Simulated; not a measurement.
## Run report: WH2OF5, nudged elastic band

The run: nudged elastic band of WH2OF5, multiplicity 2. Method and program: UKS PBE/def2-SVP.

It belongs to a series of runs on one base structure; here: band between the two ends. Figures and captions count atoms from 1; the log counts them from 0 in places.

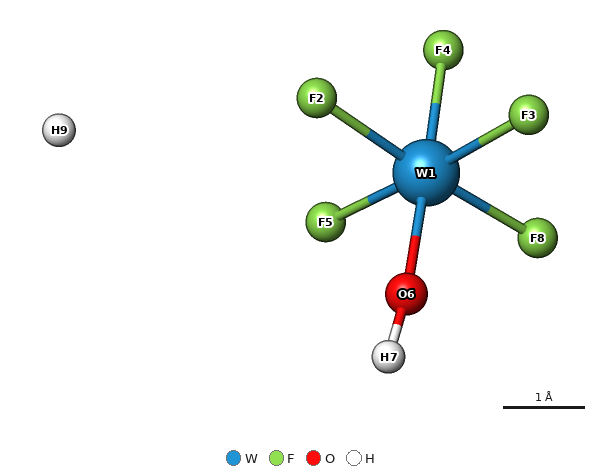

Figure 1. The input geometry (ball-and-stick view, seen at a tilt; atoms are numbered from 1 in the order of the input). Sticks mark near contacts. Bond lengths as drawn: F–W 1.87 Å, H–O 0.97 Å and O–W 1.85 Å.

## The input
```yaml
crystal:
  periodic: [false, false, false]
  atoms:
    - { symbol: W, position_ang: [0.177265, 0.019696, -0.050841] }
    - { symbol: F, position_ang: [0.655646, 0.338865, 1.731578] }
    - { symbol: F, position_ang: [1.979169, 0.115718, -0.547745] }
    - { symbol: F, position_ang: [0.077139, 1.872144, -0.268525] }
    - { symbol: F, position_ang: [-1.635546, 0.061175, 0.418228] }
    - { symbol: O, position_ang: [0.257756, -1.810013, 0.194461] }
    - { symbol: H, position_ang: [0.249718, -2.756479, 0.405426] }
    - { symbol: F, position_ang: [-0.296042, -0.159153, -1.852847] }
    - { symbol: H, position_ang: [-1.083506, -0.049055, 4.412564] }
magnetization:
  spin_polarized: true
  initial_magnetization: 1
basis:
  gaussian: { orbitals: def2-SVP }
hamiltonian:
  xc: pbe
neb:
  order_check: false
  images: 7
  f_tol: 0.05
  max_iterations: 60
  final_atoms:
    - { symbol: W, position_ang: [0.10068435, -0.03350622, -0.05014313] }
    - { symbol: F, position_ang: [0.4899327, 0.09465504, 2.27478684] }
    - { symbol: F, position_ang: [1.93788366, 0.15632361, 0.06446389] }
    - { symbol: F, position_ang: [-0.13866859, 1.87745214, -0.0288841] }
    - { symbol: F, position_ang: [-1.53015419, -0.09353348, 0.93643633] }
    - { symbol: O, position_ang: [0.15831213, -1.95662103, -0.08758307] }
    - { symbol: H, position_ang: [0.18465626, -2.53725586, 0.69947822] }
    - { symbol: F, position_ang: [-0.38691875, -0.08021513, -1.84869989] }
    - { symbol: H, position_ang: [-0.43412855, 0.20559893, 2.48244392] }
  initial_path:
    images:
      - { positions_ang: [[0.177265, 0.019696, -0.050841], [0.655646, 0.338865, 1.731578], [1.979169, 0.115718, -0.547745], [0.077139, 1.872144, -0.268525], [-1.635546, 0.061175, 0.418228], [0.257756, -1.810013, 0.194461], [0.249718, -2.756479, 0.405426], [-0.296042, -0.159153, -1.852847], [-1.083506, -0.049055, 4.412564]] }
      - { positions_ang: [[0.13214766, 0.01386703, -0.03853756], [0.49456222, 0.25712375, 1.82324981], [1.94606447, 0.08549689, -0.4144096], [0.05741618, 1.86569024, -0.20522122], [-1.68994939, 0.04536292, 0.31645822], [0.19213524, -1.8434013, 0.149026], [0.28294562, -2.63599156, 0.52527805], [-0.22602939, -0.12368778, -1.85251839], [-0.80769361, -0.03156218, 4.13897369]] }
      - { positions_ang: [[0.08703033, 0.00803806, -0.02623413], [0.33347844, 0.17538249, 1.91492161], [1.91295995, 0.05527578, -0.2810742], [0.03769336, 1.85923648, -0.14191744], [-1.74435279, 0.02955084, 0.21468844], [0.12651448, -1.87678961, 0.103591], [0.31617324, -2.51550412, 0.6451301], [-0.15601678, -0.08822257, -1.85218977], [-0.53188123, -0.01406936, 3.86538338]] }
      - { positions_ang: [[0.04191299, 0.00220909, -0.01393069], [0.17239467, 0.09364124, 2.00659342], [1.87985542, 0.02505467, -0.1477388], [0.01797054, 1.85278272, -0.07861366], [-1.79875618, 0.01373877, 0.11291866], [0.06089372, -1.91017791, 0.058156], [0.34940086, -2.39501669, 0.76498215], [-0.08600417, -0.05275735, -1.85186116], [-0.25606884, 0.00342346, 3.59179307]] }
      - { positions_ang: [[-0.00320434, -0.00361988, -0.00162726], [0.01131089, 0.01189998, 2.09826523], [1.8467509, -0.00516644, -0.0144034], [-0.00175228, 1.84632896, -0.01530987], [-1.85315958, -0.00207331, 0.01114888], [-0.00472705, -1.94356622, 0.012721], [0.38262848, -2.27452925, 0.8848342], [-0.01599157, -0.01729213, -1.85153254], [0.01974354, 0.02091628, 3.31820276]] }
      - { positions_ang: [[0.02276783, -0.01109146, -0.01375623], [0.13096634, 0.03258875, 2.14239563], [1.86953409, 0.03520607, 0.00531342], [-0.03598136, 1.85410975, -0.01870343], [-1.77240823, -0.02493835, 0.24247075], [0.03603275, -1.94682992, -0.01235502], [0.33313543, -2.3402109, 0.8384952], [-0.10872336, -0.03302288, -1.85082438], [-0.09372448, 0.06708695, 3.10926305]] }
      - { positions_ang: [[0.04874, -0.01856305, -0.0258852], [0.25062179, 0.05327751, 2.18652603], [1.89231728, 0.07557859, 0.02503024], [-0.07021043, 1.86189055, -0.02209699], [-1.69165689, -0.0478034, 0.47379261], [0.07679254, -1.95009362, -0.03743104], [0.28364237, -2.40589256, 0.79215621], [-0.20145516, -0.04875363, -1.85011622], [-0.2071925, 0.11325761, 2.90032334]] }
      - { positions_ang: [[0.07471218, -0.02603464, -0.03801416], [0.37027724, 0.07396627, 2.23065643], [1.91510047, 0.1159511, 0.04474707], [-0.10443951, 1.86967134, -0.02549055], [-1.61090554, -0.07066844, 0.70511447], [0.11755233, -1.95335733, -0.06250706], [0.23414931, -2.47157421, 0.74581722], [-0.29418696, -0.06448438, -1.84940806], [-0.32066053, 0.15942827, 2.69138363]] }
      - { positions_ang: [[0.10068435, -0.03350622, -0.05014313], [0.4899327, 0.09465504, 2.27478684], [1.93788366, 0.15632361, 0.06446389], [-0.13866859, 1.87745214, -0.0288841], [-1.53015419, -0.09353348, 0.93643633], [0.15831213, -1.95662103, -0.08758307], [0.18465626, -2.53725586, 0.69947822], [-0.38691875, -0.08021513, -1.84869989], [-0.43412855, 0.20559893, 2.48244392]] }
```

Run on 4 threads of Arm Neoverse V2, 24 GiB of memory available, shared host.

Run as:
```bash
dft run input.yaml --threads 4 --pin off --max-ram 5120MiB --backend cpu --events-out ev --progress --plain --runs-dir out
```

## What the program printed
```
Engine: dft, aarch64-unknown-linux-gnu
Functional definition: PBE
  parameter kappa = 0.804
  parameter beta = 0.06672455060314922
  exchange = pbe_x(kappa = kappa, mu = beta*pi^2/3)
  correlation = pbe_c(beta = beta)
1306 factors; their error is unknown
mean field evaluation 1: about -17452.8743 eV, gradient 6.9e1 eV
mean field evaluation 2: about -17228.2100 eV, gradient 2.2e2 eV
mean field evaluation 4: about -17467.3080 eV, gradient 2.4e1 eV
mean field evaluation 8: about -17469.3162 eV, gradient 3.1e-1 eV
mean field evaluation 16: about -17469.2460 eV, gradient 2.9e-3 eV
mean field -17469.24601313 eV, -641.9829499021 hartree, gradient 2.2e-5 eV, S^2 0.750001; 0 other end points of the search recorded, 0 dependent functions left out
the calculation of the forces begins
reference -17469.24608925 eV, -641.9829526998 hartree; 35, 34 occupied and 91, 92 virtual orbitals, 1306 factors
1306 factors; their error is unknown
mean field evaluation 32: about -17470.0122 eV, gradient 1.7e-1 eV
mean field evaluation 64: about -17469.8489 eV, gradient 4.4e0 eV
mean field -17469.93291445 eV, -642.0081930603 hartree, gradient 3.2e-5 eV, S^2 0.752570; 4 other end points of the search recorded, 0 dependent functions left out
[... from here on the field's lines of each further geometry are left out, up to the last ...]
NEB iter   1: max|band force component| = 7.159e0 eV/Å  barrier→ = 1.0737 eV  barrier← = 1.7606 eV  Δτ_max = 0.1988 Å  (940 SCF iters)
NEB iter   2: max|band force component| = 1.173e0 eV/Å  barrier→ = 0.7548 eV  barrier← = 1.4417 eV  Δτ_max = 0.1999 Å  (378 SCF iters)
NEB iter   3: max|band force component| = 8.325e-1 eV/Å  barrier→ = 0.4840 eV  barrier← = 1.1709 eV  Δτ_max = 0.1966 Å  (338 SCF iters)
NEB iter   4: max|band force component| = 1.470e0 eV/Å  barrier→ = 0.7799 eV  barrier← = 1.4668 eV  Δτ_max = 0.1030 Å  (328 SCF iters)
NEB iter   5: max|band force component| = 1.029e0 eV/Å  barrier→ = 0.5433 eV  barrier← = 1.2302 eV  Δτ_max = 0.1014 Å  (300 SCF iters)
NEB iter   6: max|band force component| = 1.240e0 eV/Å  barrier→ = 0.4777 eV  barrier← = 1.1646 eV  Δτ_max = 0.0502 Å  (305 SCF iters)
NEB iter   7: max|band force component| = 3.216e-1 eV/Å  barrier→ = 0.4192 eV  barrier← = 1.1061 eV  CI = image 4  Δτ_max = 0.1010 Å  (288 SCF iters)
NEB iter   8: max|band force component| = 2.420e-1 eV/Å  barrier→ = 0.3986 eV  barrier← = 1.0855 eV  CI = image 4  Δτ_max = 0.0999 Å  (288 SCF iters)
NEB iter   9: max|band force component| = 2.023e-1 eV/Å  barrier→ = 0.3854 eV  barrier← = 1.0723 eV  CI = image 4  Δτ_max = 0.1005 Å  (258 SCF iters)
NEB iter  10: max|band force component| = 5.948e-1 eV/Å  barrier→ = 0.3778 eV  barrier← = 1.0647 eV  CI = image 4  Δτ_max = 0.0499 Å  (282 SCF iters)
NEB iter  11: max|band force component| = 7.532e-1 eV/Å  barrier→ = 0.3752 eV  barrier← = 1.0621 eV  CI = image 4  Δτ_max = 0.0253 Å  (274 SCF iters)
NEB iter  12: max|band force component| = 1.563e-1 eV/Å  barrier→ = 0.3742 eV  barrier← = 1.0612 eV  CI = image 4  Δτ_max = 0.0502 Å  (262 SCF iters)
NEB iter  13: max|band force component| = 1.885e-1 eV/Å  barrier→ = 0.3727 eV  barrier← = 1.0596 eV  CI = image 4  Δτ_max = 0.0251 Å  (281 SCF iters)
NEB iter  14: max|band force component| = 1.082e-1 eV/Å  barrier→ = 0.3721 eV  barrier← = 1.0590 eV  CI = image 4  Δτ_max = 0.0499 Å  (271 SCF iters)
NEB iter  15: max|band force component| = 7.427e-2 eV/Å  barrier→ = 0.3715 eV  barrier← = 1.0584 eV  CI = image 4  Δτ_max = 0.0498 Å  (269 SCF iters)
NEB iter  16: max|band force component| = 8.149e-2 eV/Å  barrier→ = 0.3707 eV  barrier← = 1.0576 eV  CI = image 4  Δτ_max = 0.0250 Å  (262 SCF iters)
NEB iter  17: max|band force component| = 5.855e-2 eV/Å  barrier→ = 0.3700 eV  barrier← = 1.0569 eV  CI = image 4  Δτ_max = 0.0250 Å  (265 SCF iters)
NEB iter  18: max|band force component| = 9.400e-2 eV/Å  barrier→ = 0.3695 eV  barrier← = 1.0564 eV  CI = image 4  Δτ_max = 0.0125 Å  (262 SCF iters)
NEB iter  19: max|band force component| = 2.424e-1 eV/Å  barrier→ = 0.3692 eV  barrier← = 1.0561 eV  CI = image 4  Δτ_max = 0.0062 Å  (251 SCF iters)
NEB iter  20: max|band force component| = 7.106e-2 eV/Å  barrier→ = 0.3691 eV  barrier← = 1.0560 eV  CI = image 4  Δτ_max = 0.0125 Å  (266 SCF iters)
the calculation of the forces begins
reference -17469.90232424 eV, -642.0070688908 hartree; 35, 34 occupied and 91, 92 virtual orbitals, 1306 factors
1306 factors; their error is unknown
mean field evaluation 1792: about -17468.8771 eV, gradient 6.7e-2 eV
mean field -17468.87712411 eV, -641.9693934810 hartree, gradient 1.7e-5 eV, S^2 0.756399; 4 other end points of the search recorded, 0 dependent functions left out
the calculation of the forces begins
reference -17468.87719580 eV, -641.9693961154 hartree; 35, 34 occupied and 91, 92 virtual orbitals, 1306 factors
NEB iter  21: max|band force component| = 3.858e-2 eV/Å  barrier→ = 0.3689 eV  barrier← = 1.0558 eV  CI = image 4  Δτ_max = 0.0000 Å  (806 SCF iters)
```

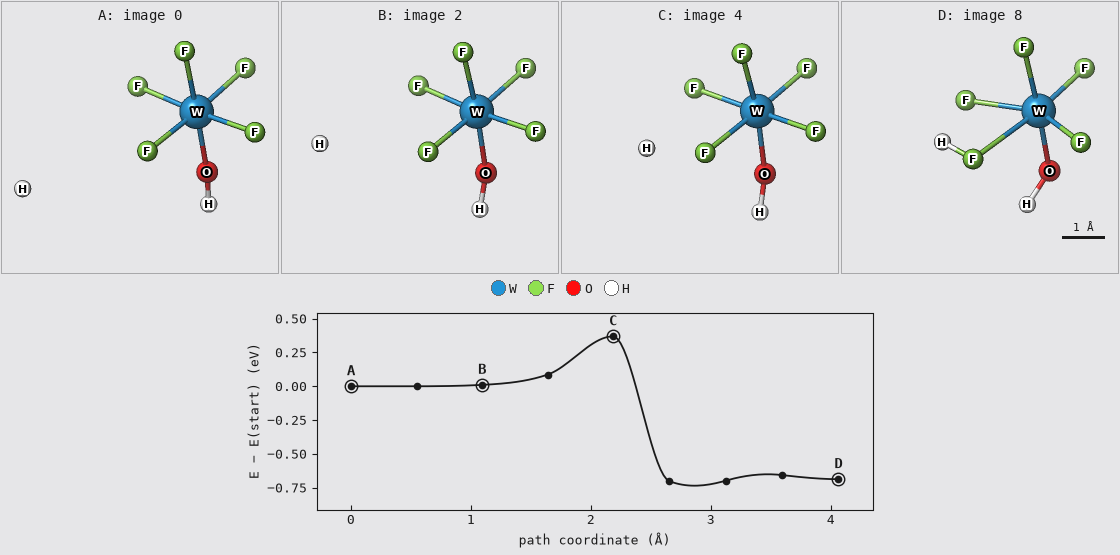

Figure 2. Images of the last band (counted from 0; ball-and-stick, seen at a tilt) above the energy along the path; the line is a cubic interpolation that uses the forces. The highest image is number 4, 0.369 eV above the start and 1.056 eV above the end (the climbing image); the end lies 0.687 eV below the start. A further maximum stands at image 7, −0.656 eV from the start, so the path isn't one elementary step. The path is 4.06 Å long. The band converged in 21 iterations.

```
Total energy: -17468.87719580 eV, -641.9693961154 hartree
Atom 0 at     0.100061    -0.022336     0.058153 Å, force    -0.001666    -0.005291    -0.002064 eV/Å
Atom 1 at     0.417132     0.092627     1.988873 Å, force     0.000384     0.002333     0.000996 eV/Å
Atom 2 at     1.952129     0.117436    -0.264828 Å, force     0.000039     0.000563     0.000376 eV/Å
Atom 3 at     0.050689     1.842487     0.147427 Å, force    -0.000677     0.000142    -0.000814 eV/Å
Atom 4 at    -1.729682     0.008615     0.508236 Å, force    -0.000697    -0.000224     0.001531 eV/Å
Atom 5 at     0.179702    -1.865107     0.232235 Å, force     0.009486     0.005125     0.007550 eV/Å
Atom 6 at     0.320202    -2.713438     0.683406 Å, force    -0.007783    -0.002187    -0.007119 eV/Å
Atom 7 at    -0.182773    -0.032939    -1.787183 Å, force     0.000499    -0.000321    -0.000501 eV/Å
Atom 8 at    -0.725861     0.205551     2.875979 Å, force     0.000416    -0.000140     0.000045 eV/Å
Dipole moment:    -0.029043    -0.728912     0.328304 e Å
this run last wrote the band of iteration 21 to [file]
```

## The last band as extended XYZ (Å, eV, eV/Å)
```
9
Properties=species:S:1:pos:R:3:forces:R:3 image=0 energy=-17469.24601
W     0.1773    0.0197   -0.0508   -0.0004  -0.0007   0.0014
F     0.6556    0.3389    1.7316   -0.0005   0.0004  -0.0039
F     1.9792    0.1157   -0.5477   -0.0011   0.0008  -0.0003
F     0.0771    1.8721   -0.2685    0.0009  -0.0026   0.0007
F    -1.6355    0.0612    0.4182    0.0022  -0.0004   0.0009
O     0.2578   -1.8100    0.1945   -0.0028   0.0016   0.0029
H     0.2497   -2.7565    0.4054    0.0013   0.0009  -0.0025
F    -0.2960   -0.1592   -1.8528    0.0010   0.0000   0.0016
H    -1.0835   -0.0491    4.4126   -0.0006   0.0000  -0.0008
9
Properties=species:S:1:pos:R:3:forces:R:3 image=1 energy=-17469.24606
W     0.1941   -0.0028   -0.0294    0.0005   0.0019  -0.0001
F     0.8146    0.2079    1.7268   -0.0007  -0.0020   0.0008
F     1.9488    0.1136   -0.6697    0.0001   0.0000  -0.0010
F     0.1027    1.8616   -0.1052   -0.0006   0.0002  -0.0047
F    -1.5804    0.0209    0.5690    0.0014   0.0005   0.0027
O     0.2855   -1.8431    0.1364    0.0011   0.0014   0.0069
H     0.3385   -2.7557    0.4618    0.0002  -0.0038  -0.0057
F    -0.4160   -0.0862   -1.7951   -0.0002   0.0014   0.0004
H    -1.3062    0.1167    4.1478   -0.0018   0.0004   0.0006
9
Properties=species:S:1:pos:R:3:forces:R:3 image=2 energy=-17469.23563
W     0.1723   -0.0183    0.0215    0.0029   0.0003  -0.0037
F     0.7720    0.1142    1.7937    0.0056   0.0001  -0.0040
F     1.9362    0.1161   -0.5892    0.0009  -0.0024  -0.0125
F     0.0948    1.8488    0.0365    0.0035  -0.0002  -0.0090
F    -1.6142   -0.0055    0.5831    0.0056   0.0005   0.0029
O     0.2562   -1.8653    0.1401    0.0110   0.0013   0.0013
H     0.3454   -2.7478    0.5351   -0.0031  -0.0036  -0.0088
F    -0.4017   -0.0413   -1.7569   -0.0012   0.0006  -0.0019
H    -1.1793    0.2320    3.6784   -0.0251   0.0034   0.0357
9
Properties=species:S:1:pos:R:3:forces:R:3 image=3 energy=-17469.15986
W     0.1391   -0.0207    0.0559    0.0306   0.0013  -0.0024
F     0.6505    0.0833    1.8609    0.1068  -0.0042  -0.0651
F     1.9412    0.1249   -0.4285    0.0099  -0.0067  -0.0568
F     0.0571    1.8459    0.1086    0.0090   0.0008  -0.0263
F    -1.6745   -0.0091    0.5268    0.0297  -0.0010  -0.0255
O     0.2123   -1.8699    0.1792    0.0279  -0.0040  -0.0245
H     0.3143   -2.7183    0.6419   -0.0117  -0.0030  -0.0114
F    -0.3018   -0.0315   -1.7592   -0.0263  -0.0030   0.0106
H    -0.9567    0.2284    3.2566   -0.1759   0.0198   0.2014
9
Properties=species:S:1:pos:R:3:forces:R:3 image=4 energy=-17468.87712
W     0.1001   -0.0223    0.0582   -0.0017  -0.0053  -0.0021
F     0.4171    0.0926    1.9889    0.0004   0.0023   0.0010
F     1.9521    0.1174   -0.2648    0.0000   0.0006   0.0004
F     0.0507    1.8425    0.1474   -0.0007   0.0001  -0.0008
F    -1.7297    0.0086    0.5082   -0.0007  -0.0002   0.0015
O     0.1797   -1.8651    0.2322    0.0095   0.0051   0.0076
H     0.3202   -2.7134    0.6834   -0.0078  -0.0022  -0.0071
F    -0.1828   -0.0329   -1.7872    0.0005  -0.0003  -0.0005
H    -0.7259    0.2056    2.8760    0.0004  -0.0001   0.0000
9
Properties=species:S:1:pos:R:3:forces:R:3 image=5 energy=-17469.94723
W     0.0864   -0.0311   -0.0224   -0.0192  -0.0065  -0.0922
F     0.2602    0.0896    2.2536   -0.1656  -0.0052   0.2897
F     1.9694    0.1255   -0.3385    0.0161   0.0028  -0.0870
F     0.0669    1.8194    0.2453    0.0244  -0.0257   0.1066
F    -1.7538    0.0209    0.5910   -0.0243   0.0180   0.1008
O     0.1848   -1.8569    0.2724   -0.0009   0.0073   0.0459
H     0.3545   -2.7048    0.7092    0.0310   0.0093   0.0259
F    -0.1657   -0.0332   -1.8749    0.0117  -0.0002  -0.0936
H    -0.6210    0.2035    2.6065    0.1268   0.0003  -0.2962
9
Properties=species:S:1:pos:R:3:forces:R:3 image=6 energy=-17469.94413
W     0.0512   -0.0322   -0.0302    0.0281   0.0194   0.0285
F     0.3094    0.0468    2.2607   -0.0767  -0.0067  -0.0083
F     1.9320    0.1533   -0.2248    0.0435   0.0925  -0.2467
F     0.0667    1.8318    0.2218    0.0848  -0.0554   0.1658
F    -1.6836    0.0779    0.8663   -0.0614   0.0381   0.0004
O     0.0369   -1.8926    0.1781    0.0324   0.0657   0.1605
H     0.4844   -2.5999    0.6719   -0.0022  -0.0958  -0.0080
F    -0.1763   -0.1193   -1.8834    0.0166  -0.0396   0.0124
H    -0.6391    0.1670    2.3820   -0.0651  -0.0182  -0.1047
9
Properties=species:S:1:pos:R:3:forces:R:3 image=7 energy=-17469.90225
W     0.0184   -0.0391   -0.0541    0.0213   0.0388   0.0007
F     0.4063    0.0478    2.2631   -0.0017  -0.0027   0.0139
F     1.8782    0.0476    0.0128    0.0141  -0.0112   0.0636
F    -0.0395    1.8862    0.0311   -0.0248  -0.0031  -0.0633
F    -1.6175    0.0273    0.9066    0.0158  -0.0440   0.0058
O    -0.0061   -1.9634    0.0085    0.0334   0.0001  -0.0274
H     0.4909   -2.4910    0.6672   -0.0606   0.0057  -0.0004
F    -0.2443   -0.0737   -1.8954   -0.0323   0.0132   0.0081
H    -0.5048    0.1911    2.5025    0.0348   0.0031  -0.0012
9
Properties=species:S:1:pos:R:3:forces:R:3 image=8 energy=-17469.93291
W     0.1007   -0.0335   -0.0501    0.0272   0.0006  -0.0165
F     0.4899    0.0947    2.2748   -0.0184   0.0020   0.0031
F     1.9379    0.1563    0.0645   -0.0134  -0.0012   0.0051
F    -0.1387    1.8775   -0.0289   -0.0040  -0.0035  -0.0052
F    -1.5302   -0.0935    0.9364   -0.0028  -0.0002   0.0109
O     0.1583   -1.9566   -0.0876   -0.0041   0.0092   0.0148
H     0.1847   -2.5373    0.6995   -0.0005  -0.0054  -0.0070
F    -0.3869   -0.0802   -1.8487   -0.0010   0.0042   0.0031
H    -0.4341    0.2056    2.4824    0.0169  -0.0059  -0.0084
```

## Key numbers

- outcome: converged
- highest image above the start: 0.369 eV
- highest image above the end: 1.056 eV
- wall time: 8.2 min (CPU time 31 min)
- peak memory: 0.33 GiB

Whether the highest image is a saddle point, and of what order, was not checked.
